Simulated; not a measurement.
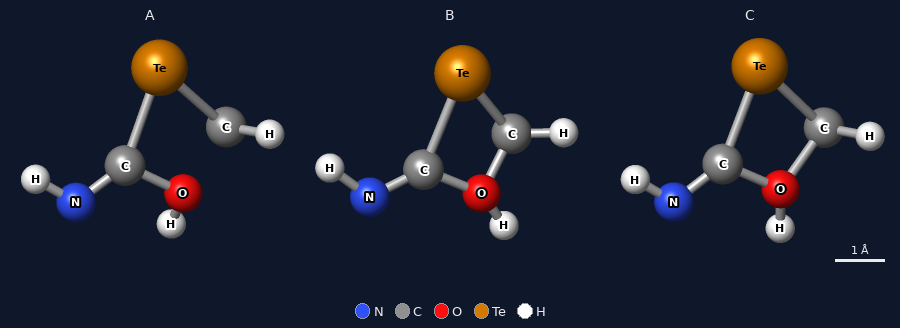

3 geometries from one relaxation of C$_{2}$H$_{3}$NOTe, in shuffled order. Style: ball-and-stick. Shown from a free direction.

The run was meant to prepare an end point of a later path (hydrogen shift) calculation, from a guessed geometry; whether the relaxed structure still is that end point isn't judged here.

These are results of UKS PBE-D4/def2-SVP, not measurements. (collinear spin; force threshold 0.02 eV/Å; at most 50 steps)

Put them in the order of the run, from the start to the converged end.

Answer. B, C, A. They are steps 0, 3, 10, at +228.0 kJ/mol, +20.0 kJ/mol relative to the last. The largest move after the best rigid fit is that of an H atom, 0.67 Å. By element the largest moves are H 0.67 Å, C 0.42 Å, Te 0.18 Å, N 0.17 Å, O 0.12 Å. Among the contacts that change: C–C 2.119 → 2.519 Å, C–O 1.389 → 1.731 Å, C–Te 2.029 → 2.292 Å, H–N 1.121 → 1.028 Å. Among the angles between lasting bonds that change: C–O–H 149.5° → 109.8°, N–C–O 131.0° → 117.3°, Te–C–H 113.4° → 99.9°. Among other motions, torsion angles change about C–Te by about 35°. The energy falls by 228.0 kJ/mol in 10 geometry steps. The largest force component goes from 4.7 to 0.014 eV/Å.

The PBE-D4/def2-SVP relaxation behind this (8 atoms in its input) needed 50 s on 2 threads of Arm Neoverse V1, with a peak memory of 0.24 GiB. The command was `dft run input.yaml --threads 2 --pin off --max-ram 3072MiB --backend cpu --events-out ev --progress --plain --runs-dir out`. The host was shared with other jobs. The program was a development build.
